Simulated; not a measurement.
# Lattice dynamics of LiCNO (R3m)

Wanted: phonon frequencies of LiCNO (R3m) and what follows from them.

Program: an electronic-structure code. Level of theory: DFT PBEsol+D3(BJ), scalar-relativistic, plane waves, PAW. Results are calculated unless marked as measured.

## Step 1: The structure

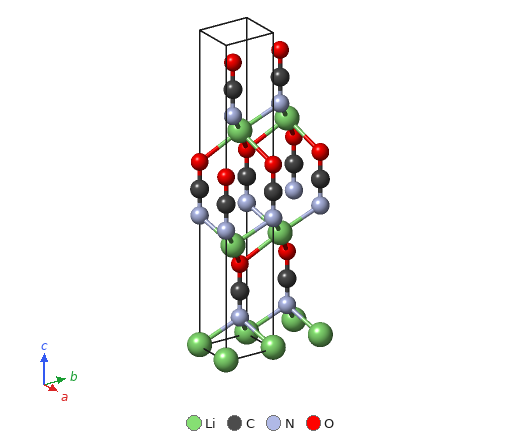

The starting structure, seen slightly off an axis (lithium green, carbon dark grey, nitrogen light blue, oxygen red). 1×2×1 cells are drawn. This picture shows the conventional cell, with its axes. Bonds to atoms that aren't drawn are left out. Some periodic images of atoms are drawn too.

## Step 2: Bringing the structure to rest

The cell and atoms are relaxed, since residual forces and stress would shift the frequencies.

File input.yaml:

```yaml
crystal:
  lattice:
    - [1.6439881806, 0.9491570186, 4.7620539288]
    - [-1.6439881806, 0.9491570186, 4.7620539288]
    - [0.0, -1.8983140372, 4.7620539288]
  atoms:
    - { symbol: Li, position: [0.005259, 0.005259, 0.005259] }
    - { symbol: C, position: [0.497462, 0.497462, 0.497462] }
    - { symbol: "N", position: [0.41396, 0.41396, 0.41396] }
    - { symbol: O, position: [0.583319, 0.583319, 0.583319] }
kpoints:
  mp_grid: { grid: [9, 9, 9] }
hamiltonian:
  xc: pbesol
  dispersion: d3bj
scf:
  occupations: { method: gaussian, width: 0.02 }
output:
  forces: true
  stress: true
  eigenvalues: true
  write_density: true
  write_potential: true
  elf: true
  volumetric_format: npy
relax:
  adjacent_minimum: "off"
  f_tol: 0.005
  max_steps: 80
  cell: { stress_tol: 0.05 }
```

Command:

```
$ dft run input.yaml --threads 4 --pin off --max-ram 7168MiB --backend cpu --events-out ev --progress --plain --runs-dir out
```

Numbers of over 12 decimals in the logs are rounded to 6 here.

What it wrote:

```text
basis.fft_grid_basis auto: the FFT boxes are laid along the combinations [[1, -1, 0], [0, 1, 0], [0, -1, 1]] of the cell's own vectors, 3.288, 5.126 and 3.288 Å long. The dense box has 24×36×24 points. Along the cell's own vectors, as sized, it would have 36×36×36, 2.25 times as many. Of the 6 symmetry operations that the crystal satisfies within crystal.symmetry.tolerance (time reversal apart; of a slab, those that  [...]
Engine: dft, aarch64-unknown-linux-gnu
Pseudopotentials: kind: paw
Pseudopotential: Li, paw, valence charge 3, recommended cutoff 420 eV (normal), Li.paw
Pseudopotential: C, paw, valence charge 4, recommended cutoff 420 eV (normal), C.paw
Pseudopotential: N, paw, valence charge 5, recommended cutoff 420 eV (normal), N.paw
Pseudopotential: O, paw, valence charge 6, recommended cutoff 420 eV (normal), O.paw
Functional definition: PBEsol
  exchange = pbesol_x
  correlation = pbesol_c
Crystal: 4 atoms, lattice volume = 44.584 Å³
Basis set: ecut = 420 eV, 885 PW (Γ), FFT grids on a1−a2, a2, −a2+a3, exchange–correlation on 48×72×48 points (8 copies of the dense FFT grid, shifted against one another)
Bands: 13, of which v1, the nominal top of the filled ones, is band 9 counted from 1 (8 counted from 0)
Symmetry: 6 space group operations
Space group: R3m (ITA 160), of the structure as read, at distance tolerance 3.5e-5 Å
k-points: 85 of 729 (time reversal used)
Non-local potential: Li, projectors of the file, l = 0: 3, l = 1: 2, l = 2: 1
Non-local potential: C, projectors of the file, l = 0: 2, l = 1: 2, l = 2: 1
Non-local potential: N, projectors of the file, l = 0: 2, l = 1: 2, l = 2: 1
Non-local potential: O, projectors of the file, l = 0: 2, l = 1: 2, l = 2: 1
PAW form: soft (Blöchl's): semilocal exchange-correlation on the pseudo side does not see the compensation charge
PAW frozen core: C, regenerated for the run's functional, and the local potential with it (the file was generated under x = pbe(κ = 0.804, μ = 0.219515), c = pbe(β = 0.066725))
PAW frozen core: N, regenerated for the run's functional, and the local potential with it (the file was generated under x = pbe(κ = 0.804, μ = 0.219515), c = pbe(β = 0.066725))
PAW frozen core: O, regenerated for the run's functional, and the local potential with it (the file was generated under x = pbe(κ = 0.804, μ = 0.219515), c = pbe(β = 0.066725))
PAW one-centre angular grid: Li, 110 points (default); XC on 64 Gauss nodes
PAW one-centre angular grid: C, 110 points (default); XC on 64 Gauss nodes
PAW one-centre angular grid: N, 110 points (default); XC on 64 Gauss nodes
PAW one-centre angular grid: O, 110 points (default); XC on 64 Gauss nodes
Initial density: superposition of atomic densities (neutral atoms: chi_scale 0, normalization atom), corrected by the library's trained network
Initial wavefunctions: pseudopotential atomic-orbital guess
Functional: x = pbesol(κ = 0.804, μ = 0.123457), c = pbesol(β = 0.046)
SCF iter   1: F=—  HF=-1390.811325 eV  |F-HF|=—  |Δ(HF+E_count)|=         —  Δρ=8.60e-3  dr2=3.04e-2  ethr=1.77e-3  ⟨swp⟩=6.1  Hψ=6312  notcnv=0
preconditioner: auto → none  [insulator: Δε(μ)=4.552 eV  Ē_g=15.269 eV  σ=0.020 eV  W_gap=1.00  n_scr=8 (ndim 8)  ℏωp=22.2 eV  f_vac=0.015  D(μ)=0.00/eV (n_scr^D=0)  ε∞_Penn≈3.1]
SCF iter   2: F=—  HF=-1390.804695 eV  |F-HF|=—  |Δ(HF+E_count)|=   6.63e-3  Δρ=3.81e-3  dr2=6.87e-3  ethr=1.69e-4  ⟨swp⟩=2.0  Hψ=2720  notcnv=0
SCF iter   3: F=—  HF=-1390.803777 eV  |F-HF|=—  |Δ(HF+E_count)|=   9.18e-4  Δρ=1.68e-3  dr2=1.65e-3  ethr=3.82e-5  ⟨swp⟩=2.0  Hψ=2041  notcnv=0
SCF iter   4: F=—  HF=-1390.803602 eV  |F-HF|=—  |Δ(HF+E_count)|=   1.75e-4  Δρ=5.03e-4  dr2=9.73e-5  ethr=9.18e-6  ⟨swp⟩=2.0  Hψ=1230  notcnv=0
SCF iter   5: F=—  HF=-1390.803667 eV  |F-HF|=—  |Δ(HF+E_count)|=   6.48e-5  Δρ=2.63e-4  dr2=2.34e-5  ethr=5.40e-7  ⟨swp⟩=2.0  Hψ=1763  notcnv=0
SCF iter   6: F=—  HF=-1390.803687 eV  |F-HF|=—  |Δ(HF+E_count)|=   2.01e-5  Δρ=5.30e-5  dr2=4.96e-7  ethr=1.30e-7  ⟨swp⟩=2.8  Hψ=1964  notcnv=0
SCF iter   7: F=-1390.803690 eV  HF=-1390.803690 eV  |F-HF|=1.68e-8  |Δ(HF+E_count)|=   2.57e-6  Δρ=8.03e-6  dr2=1.41e-8  ethr=5.56e-10  ⟨swp⟩=9.3  Hψ=7748  notcnv=0
SCF 1 converged in 7 iterations: F = -1390.803690 eV  dr2 = 1.41e-8
  greatest PAW one-centre occupation: 1.000 electrons in one spin orbital (limit 2), on the Li atom at site 0 (counted from 0), in its partial waves of l = 0
relax step   1: F+E_penalty+E_count = -1390.80368991 eV  Δ(F+E_penalty+E_count) = +0.000e0 eV  max|allowed force component| = 5.429e-1 eV/Å  Δτ_max = 0.0000 Å  P = -3.376 GPa  Ω = 44.584 Å³  (7 SCF iters, dr2 threshold 1.00e-7 eV, accepted)
Crystal: 4 atoms, lattice volume = 42.873 Å³
Basis set: ecut = 420 eV, 861 PW (Γ), FFT grids on a1−a2, a2, −a2+a3, exchange–correlation on 48×72×48 points (8 copies of the dense FFT grid, shifted against one another)
Initial density: handed on by an earlier stage of this run
Initial wavefunctions: those handed on with the density
iter 1 solved again at ethr=9.40e-5 eV; its pass at ethr=3.10e-3 eV (dr2=1.69e-2 eV) is discarded
SCF iter   1: F=—  HF=-1390.836605 eV  |F-HF|=—  |Δ(HF+E_count)|=         —  Δρ=5.11e-3  dr2=1.68e-2  ethr=9.40e-5  ⟨swp⟩=1.0  Hψ=7056  notcnv=0
preconditioner: auto → none  [insulator: Δε(μ)=4.749 eV  Ē_g=15.527 eV  σ=0.020 eV  W_gap=1.00  n_scr=8 (ndim 8)  ℏωp=22.7 eV  f_vac=0.002  D(μ)=0.00/eV (n_scr^D=0)  ε∞_Penn≈3.1]
SCF iter   2: F=—  HF=-1390.832558 eV  |F-HF|=—  |Δ(HF+E_count)|=   4.05e-3  Δρ=1.43e-3  dr2=1.35e-3  ethr=9.32e-5  ⟨swp⟩=3.0  Hψ=2028  notcnv=0
SCF iter   3: F=—  HF=-1390.832271 eV  |F-HF|=—  |Δ(HF+E_count)|=   2.87e-4  Δρ=3.89e-4  dr2=5.39e-5  ethr=7.52e-6  ⟨swp⟩=3.0  Hψ=1942  notcnv=0
SCF iter   4: F=—  HF=-1390.832262 eV  |F-HF|=—  |Δ(HF+E_count)|=   9.38e-6  Δρ=6.24e-5  dr2=8.09e-7  ethr=3.00e-7  ⟨swp⟩=2.8  Hψ=1892  notcnv=0
iter 5 did not close the SCF: its close was put off for the readings that it lacked (scf_convergence_deferred on its scf_iter line)
SCF iter   5: F=-1390.832262 eV  HF=-1390.832262 eV  |F-HF|=2.91e-8  |Δ(HF+E_count)|=   3.69e-7  Δρ=1.28e-5  dr2=3.58e-8  ethr=4.50e-9  ⟨swp⟩=2.1  Hψ=1601  notcnv=0
SCF iter   6: F=-1390.832262 eV  HF=-1390.832262 eV  |F-HF|=4.03e-10  |Δ(HF+E_count)|=   3.71e-8  Δρ=1.52e-6  dr2=7.71e-10  ethr=1.99e-10  ⟨swp⟩=5.6  Hψ=6312  notcnv=0
SCF 2 converged in 6 iterations: F = -1390.832262 eV  dr2 = 7.71e-10
[...]
iter 5 did not close the SCF: its close was put off for the readings that it lacked (scf_convergence_deferred on its scf_iter line)
SCF iter   5: F=-1390.841281 eV  HF=-1390.841281 eV  |F-HF|=4.30e-10  |Δ(HF+E_count)|=   1.25e-7  Δρ=7.66e-6  dr2=1.66e-8  ethr=4.42e-9  ⟨swp⟩=2.4  Hψ=1775  notcnv=0
SCF iter   6: F=-1390.841281 eV  HF=-1390.841281 eV  |F-HF|=5.15e-10  |Δ(HF+E_count)|=   7.06e-9  Δρ=1.71e-6  dr2=8.19e-10  ethr=9.22e-11  ⟨swp⟩=6.1  Hψ=6461  notcnv=0
SCF 3 converged in 6 iterations: F = -1390.841281 eV  dr2 = 8.19e-10
relax step   3: F+E_penalty+E_count = -1390.84128126 eV  Δ(F+E_penalty+E_count) = -9.019e-3 eV  max|allowed force component| = 3.074e-2 eV/Å  Δτ_max = 0.0091 Å  P = +0.139 GPa  Ω = 41.662 Å³  energy of the carried Pulay correction = +1.181e-2 eV  (6 SCF iters, dr2 threshold 4.00e-7 eV, accepted)
[...]
relax step   4: F+E_penalty+E_count = -1390.84086876 eV  Δ(F+E_penalty+E_count) = +4.125e-4 eV  max|allowed force component| = 4.362e-3 eV/Å  Δτ_max = 0.0022 Å  P = -0.006 GPa  Ω = 41.782 Å³  energy of the carried Pulay correction = +1.131e-2 eV  (6 SCF iters, dr2 threshold 1.25e-7 eV, accepted)
[...]
relax step   5: F+E_penalty+E_count = -1390.83213542 eV  Δ(F+E_penalty+E_count) = +8.733e-3 eV  max|allowed force component| = 4.050e-3 eV/Å  Δτ_max = 0.0000 Å  P = -0.344 GPa  Ω = 41.782 Å³  stress off target by 3.54e-1 GPa  SCF on the basis re-selected at this cell (its energy is not comparable with the rows above)  (6 SCF iters)
[...]
relax step   6: F+E_penalty+E_count = -1390.83400630 eV  Δ(F+E_penalty+E_count) = -1.871e-3 eV  max|allowed force component| = 2.195e-2 eV/Å  Δτ_max = 0.0014 Å  P = +0.001 GPa  Ω = 41.440 Å³  energy of the carried Pulay correction = +1.521e-3 eV  (6 SCF iters, dr2 threshold 3.14e-7 eV, accepted)
[...]
relax step   7: F+E_penalty+E_count = -1390.83395916 eV  Δ(F+E_penalty+E_count) = +4.714e-5 eV  max|allowed force component| = 8.350e-3 eV/Å  Δτ_max = 0.0010 Å  P = +0.007 GPa  Ω = 41.449 Å³  energy of the carried Pulay correction = +1.463e-3 eV  (6 SCF iters, accepted)
[...]
relax step   8: F+E_penalty+E_count = -1390.83399700 eV  Δ(F+E_penalty+E_count) = -3.785e-5 eV  max|allowed force component| = 2.083e-3 eV/Å  Δτ_max = 0.0014 Å  P = -0.003 GPa  Ω = 41.442 Å³  energy of the carried Pulay correction = +1.496e-3 eV  (6 SCF iters, accepted)
iter 1 solved again at ethr=6.78e-8 eV; its pass at ethr=3.10e-3 eV (dr2=1.22e-5 eV) is discarded
SCF iter   1: F=—  HF=-1390.832661 eV  |F-HF|=—  |Δ(HF+E_count)|=         —  Δρ=5.95e-5  dr2=2.13e-7  ethr=6.78e-8  ⟨swp⟩=3.2  Hψ=9365  notcnv=0
preconditioner: auto → none  [insulator: Δε(μ)=4.707 eV  Ē_g=15.649 eV  σ=0.020 eV  W_gap=1.00  n_scr=8 (ndim 8)  ℏωp=23.1 eV  f_vac=0.002  D(μ)=0.00/eV (n_scr^D=0)  ε∞_Penn≈3.2]
SCF iter   2: F=—  HF=-1390.832654 eV  |F-HF|=—  |Δ(HF+E_count)|=   6.38e-6  Δρ=2.73e-5  dr2=3.82e-8  ethr=1.18e-9  ⟨swp⟩=2.0  Hψ=1870  notcnv=0
SCF iter   3: F=—  HF=-1390.832655 eV  |F-HF|=—  |Δ(HF+E_count)|=   9.73e-8  Δρ=4.84e-6  dr2=1.27e-9  ethr=2.12e-10  ⟨swp⟩=2.7  Hψ=1826  notcnv=0
iter 4 did not close the SCF: its close was put off for the readings that it lacked (scf_convergence_deferred on its scf_iter line)
SCF iter   4: F=-1390.832655 eV  HF=-1390.832655 eV  |F-HF|=3.14e-11  |Δ(HF+E_count)|=   3.67e-9  Δρ=4.06e-7  dr2=1.68e-11  ethr=7.04e-12  ⟨swp⟩=2.0  Hψ=1785  notcnv=0
iter 5 did not close the SCF: its close was put off for the readings that it lacked (scf_convergence_deferred on its scf_iter line)
SCF iter   5: F=-1390.832655 eV  HF=-1390.832655 eV  |F-HF|=4.55e-13  |Δ(HF+E_count)|=  3.27e-11  Δρ=5.53e-8  dr2=9.68e-13  ethr=1.00e-12  ⟨swp⟩=1.0  Hψ=1105  notcnv=0
iter 6 did not close the SCF: its close was put off for the readings that it lacked (scf_convergence_deferred on its scf_iter line)
SCF iter   6: F=-1390.832655 eV  HF=-1390.832655 eV  |F-HF|=0.00e0  |Δ(HF+E_count)|=    0.00e0  Δρ=2.60e-8  dr2=2.05e-13  ethr=1.00e-12  ⟨swp⟩=1.0  Hψ=1105  notcnv=0
iter 7 did not close the SCF: its close was put off for the readings that it lacked (scf_convergence_deferred on its scf_iter line)
SCF iter   7: F=-1390.832655 eV  HF=-1390.832655 eV  |F-HF|=2.27e-13  |Δ(HF+E_count)|=  2.27e-13  Δρ=1.34e-8  dr2=4.72e-14  ethr=1.00e-12  ⟨swp⟩=1.0  Hψ=1105  notcnv=0
SCF iter   8: F=-1390.832655 eV  HF=-1390.832655 eV  |F-HF|=4.55e-13  |Δ(HF+E_count)|=  6.82e-13  Δρ=2.62e-9  dr2=1.25e-15  ethr=1.00e-12  ⟨swp⟩=3.0  Hψ=3580  notcnv=0
SCF 9 converged in 8 iterations: F = -1390.832655 eV  dr2 = 1.25e-15
relax step   9: F+E_penalty+E_count = -1390.83265460 eV  Δ(F+E_penalty+E_count) = +1.342e-3 eV  max|allowed force component| = 1.816e-3 eV/Å  Δτ_max = 0.0000 Å  P = -0.033 GPa  Ω = 41.442 Å³  stress off target by 3.63e-2 GPa  SCF on the basis re-selected at this cell (its energy is not comparable with the rows above)  (8 SCF iters)
basis re-selected at this cell: Δ(F+E_penalty+E_count) = +1.342e-3 eV, ΔP = -0.029 GPa vs the last step (what re-selecting the basis moved, of the pressure what is left beyond the Pulay correction that the steps carried, after the strain that the cell walked since its last selection, with what the two solves' SCF thresholds leave and, on support functions, any second-order correction that the steps lacked; it is no m [...]
SCF converged after 8 iterations
Free energy (F): -1390.832655 eV
Harris-Foulkes:  -1390.832655 eV  (|F-HF|=4.55e-13)
Internal energy: -1390.832655 eV  (E = F + TS)
E sigma→0 (E₀):  -1390.832655 eV
Fermi energy:    4.651252 eV
--- Per-component energies (eV) ---
  E_band       = -163.325192
  E_kinetic    = 415.405720
  E_local      = -952.626904  (includes V_loc(G=0)·N_el)
  E_nonlocal   = 90.906109
  E_hartree    = 298.189999
  E_xc         = -188.072340
  E_vxc        = -238.898638  (∫ρ·V_xc dr)
  E_paw        = -390.702471  (= ΣΔE_a)
  E_vpaw       = -74.494085  (= ΣTr[D̂ρ^β])
  E_aug_tail   = 0.002609  (compensation charges beyond the density's cutoff)
  E_ewald      = -663.621092
  E_disp       = -0.398772  (pairwise vdW)
  E_core_change = 0.084487  (= ΣΔE_core)
  E_smearing   = -0.000000  (= −TS)
  E_closure    = -0.000000  (closes the sum)
  Σ components = -1390.832655   (vs F -1390.832655, Δ=0.00e0)
--- Forces (eV/Å), atoms counted from 1 ---
  atom   1  Li     0.00000000     0.00000000    -0.00007356
  atom   2  C     -0.00000000     0.00000000    -0.00147799
  atom   3  N      0.00000000    -0.00000000     0.00181597
  atom   4  O     -0.00000000     0.00000000    -0.00026461
  max |Σ_I F_I| component: 1.86e-7 eV/Å
--- Stress (GPa, compression-positive) ---
       -0.036298       0.000000       0.000000
        0.000000      -0.036298       0.000000
        0.000000       0.000000      -0.024931
  P = ⅓ Tr σ = -0.0325 GPa (-0.325 kbar)
--- Band table (eV; the first three rows and the last of 85) ---
  k-point 0: bands = [... 5 lower, -1.6468, -1.1989, 2.1453, 2.1453, 7.0047, 10.2631, 10.2631, 11.7856]
  k-point 1: bands = [... 5 lower, -1.6919, -1.1842, 1.8649, 2.0617, 7.4449, 9.9625, 10.2402, 12.2022]
  k-point 2: bands = [... 5 lower, -1.8044, -1.1617, 1.2525, 1.8601, 8.3555, 9.3690, 10.1867, 13.1880]
  k-point 84: bands = [... 5 lower, -1.8658, -1.7538, 2.0680, 2.2404, 7.7685, 9.7511, 9.9936, 12.9196]
--- Relaxed structure (7 steps of the walk, 7 accepted, 2 SCFs on fresh bases) ---
  F+E_penalty+E_count = -1390.83265460 eV   max|allowed force component| = 1.816e-3 eV/Å   (the final SCF, on the basis selected at the relaxed cell)
  cell:  # Å, volume = 41.4418 Å³
    - [1.590821, 0.918461, 4.727211]
    - [-1.590821, 0.918461, 4.727211]
    - [0, -1.836922, 4.727211]
  atoms:
    - { symbol: Li, position: [0.00538927, 0.00538927, 0.00538927] }
    - { symbol: C, position: [0.497529, 0.497529, 0.497529] }
    - { symbol: N, position: [0.413688, 0.413688, 0.413688] }
    - { symbol: O, position: [0.583394, 0.583394, 0.583394] }
```

Elapsed: 12 s, on 4 threads of Arm Neoverse V2, shared host; peak memory 0.41 GiB; 43 s of CPU time.

Relaxation path:

| step | energy less that of the first step (eV) | largest force component (eV/Å) | pressure (GPa) | volume (Å³) |
| --- | --- | --- | --- | --- |
| 1 | 0.0000 | 0.5429 | -3.38 | 44.58 |
| 2 | -0.0286 | 0.1195 | -1.32 | 42.87 |
| 3 | -0.0376 | 0.0307 | 0.14 | 41.66 |
| 4 | -0.0372 | 0.0044 | -0.01 | 41.78 |
| 5* | -0.0284 | 0.0040 | -0.34 | 41.78 |
| 6 | -0.0303 | 0.0219 | 0.00 | 41.44 |
| 7 | -0.0303 | 0.0083 | 0.01 | 41.45 |
| 8 | -0.0303 | 0.0021 | 0.00 | 41.44 |
| 9* | -0.0290 | 0.0018 | -0.03 | 41.44 |

Relaxation steps marked * repeat the geometry before them on a plane-wave basis chosen anew for their cell, so energy and pressure can jump there.

The run keeps the 6 symmetry operations that it works with, so distortions that break them were not tested.

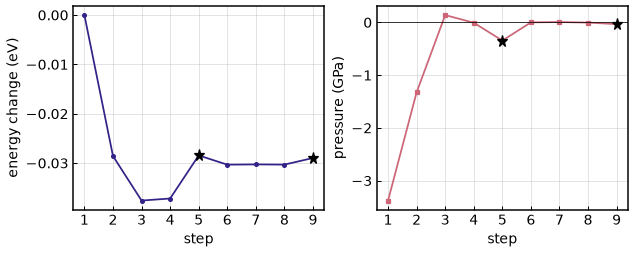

Energy and pressure along the relaxation. Stars mark steps on a basis chosen anew.

| conventional cell, symmetrised | before | after | change |
| --- | --- | --- | --- |
| a (Å) | 3.288 | 3.182 | -3.2 % |
| b (Å) | 3.288 | 3.182 | -3.2 % |
| c (Å) | 14.286 | 14.182 | -0.7 % |
| volume (Å³/atom) | 11.15 | 10.36 | -7.0 % |

The relaxed structure:

```
Li C N O
1.0
     1.59082    0.91846    4.72721
    -1.59082    0.91846    4.72721
     0.00000   -1.83692    4.72721
Li C N O
1 1 1 1
Direct
  0.00539 0.00539 0.00539
  0.49753 0.49753 0.49753
  0.41369 0.41369 0.41369
  0.58339 0.58339 0.58339
```

Numbers from this step:

* pressure: -0.03251 GPa
* gap on the k-mesh: 4.707 eV
* volume per atom: 10.36 Å³
* direct gap on mesh: 4.859 eV

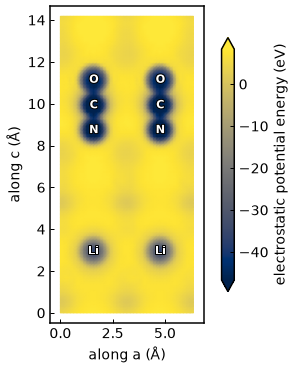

Electrostatic potential energy in the ac plane of the conventional cell at fractional y = 0.000, with atoms of Li and C and N and O within 0.2 Å of it. With pseudopotentials it is smooth inside the atoms' cores, unlike the true potential. The map starts off the cell's origin, so that atoms lie inside it.

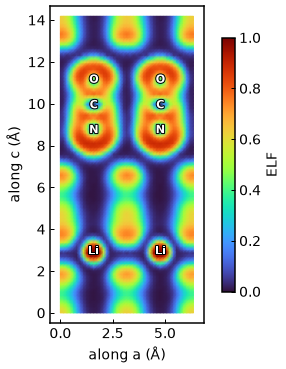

ELF in the ac plane of the conventional cell at fractional y = 0.000, with atoms of Li and C and N and O within 0.2 Å of it. It is the smooth field of the valence electrons, not physical close to the nuclei. The map starts off the cell's origin, so that atoms lie inside it.

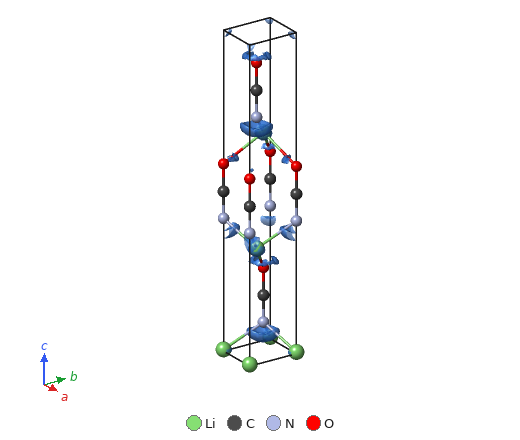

Surface of ELF = 0.85. Bonds to atoms that aren't drawn are left out.

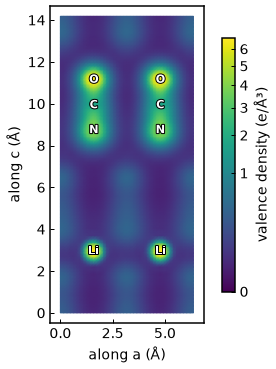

Valence density in the ac plane of the conventional cell at fractional y = 0.000, with atoms of Li and C and N and O within 0.2 Å of it. It is the smooth field of the valence electrons, not physical close to the nuclei. The map starts off the cell's origin, so that atoms lie inside it. The colour scale is stretched toward low values.

In this step the volume went from 11.15 to 10.36 Å³/atom.

## Step 3: Tight relaxation

Phonons need a cell at rest on their own settings, so the relaxation is repeated with tight tolerances on forces and stress on the k mesh and occupations of the first response run.

File input.yaml:

```yaml
crystal:
  lattice:
    - [1.5908213436, 0.9184611309, 4.7272105056]
    - [-1.5908213436, 0.9184611309, 4.7272105056]
    - [0.0, -1.8369222619, 4.7272105056]
  atoms:
    - { symbol: Li, position: [0.0053892693, 0.0053892693, 0.0053892693] }
    - { symbol: C, position: [0.4975286303, 0.4975286303, 0.4975286303] }
    - { symbol: "N", position: [0.4136876419, 0.4136876419, 0.4136876419] }
    - { symbol: O, position: [0.5833944585, 0.5833944585, 0.5833944585] }
kpoints:
  mp_grid: { grid: [9, 9, 9] }
hamiltonian:
  xc: pbesol
  dispersion: d3bj
scf:
  occupations: { method: fixed }
output:
  forces: true
  stress: true
  eigenvalues: true
relax:
  adjacent_minimum: "off"
  f_tol: 0.001
  max_steps: 60
  cell: { stress_tol: 0.01 }
```

What it wrote:

```text
[...]
Crystal: 4 atoms, lattice volume = 41.442 Å³
Basis set: ecut = 420 eV, 813 PW (Γ), FFT grids on a1−a3, a2−a3, a3, exchange–correlation on 48×48×72 points (8 copies of the dense FFT grid, shifted against one another)
Bands: 13, of which v1, the nominal top of the filled ones, is band 9 counted from 1 (8 counted from 0)
Symmetry: 6 space group operations
[...]
--- Relaxed structure (7 steps of the walk, 7 accepted, 2 SCFs on fresh bases) ---
[...]
cell:  # Å, volume = 41.3988 Å³
    - [1.589956, 0.917961, 4.727452]
    - [-1.589956, 0.917961, 4.727452]
    - [0, -1.835923, 4.727452]
  atoms:
    - { symbol: Li, position: [0.00536094, 0.00536094, 0.00536094] }
    - { symbol: C, position: [0.497536, 0.497536, 0.497536] }
    - { symbol: N, position: [0.413705, 0.413705, 0.413705] }
    - { symbol: O, position: [0.583398, 0.583398, 0.583398] }
[key lines of the parts left out:]
SCF converged after 7 iterations
Free energy (F): -1390.832686 eV
Fermi energy:    2.307926 eV
P = ⅓ Tr σ = 0.0039 GPa (0.039 kbar)
```

The job ended after 10 s (4 threads; peak memory 0.39 GiB; 38 s of CPU time).

Little changed from the start: no atom moved by 0.005 Å and no cell edge by 0.1 %.

Numbers from this step:

```
pressure           : 0.003890 GPa
gap on the k-mesh  : 4.708 eV
volume per atom    : 10.35 Å³
direct gap on mesh : 4.860 eV
```

The largest force component left is 0.35 meV/Å and the pressure is 0.004 GPa, within the tolerances set. The cell now holds 10.35 Å³/atom.

(Continued in part 2 of 3.)

[Logs are printed without paths, hosts, clocks, repeated set-up lines and the standing remarks that a program may print on its own settings, such as how far it seeks lower states.]

[Hosts, paths, dates, database ids (printed as entryN), source tags and the programs' standing remarks are cut or masked in the printed files.]
